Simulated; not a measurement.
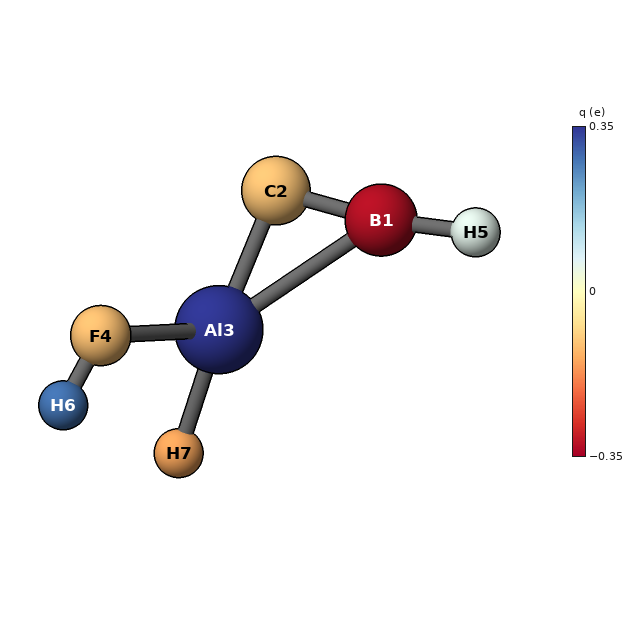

Atoms are coloured by their Mulliken charges. The computed structure is the end point of a PBE-D4/def2-SVP optimisation. No frequency run is at hand to confirm it as a minimum. Properties computed with RKS PBE-D4/def2-SVP.

Q: Which atom carries the highest charge (most positive or least negative)?

A: Al3 (0.35 e).

Q: And the lowest?

A: B1 (−0.32 e).

Give the Mulliken charges atom by atom.

| atom | value (e) |
| --- | --- |
| B1 | −0.32 |
| C2 | −0.11 |
| Al3 | 0.35 |
| F4 | −0.11 |
| H5 | 0.05 |
| H6 | 0.28 |
| H7 | −0.14 |

Mulliken values depend strongly on the basis set and can even reverse the polarity of a bond.

Timing: the run behind this (7 atoms in its input) took 39 s of wall time on 2 threads of Arm Neoverse V2. The host was shared, and the program was a development build.
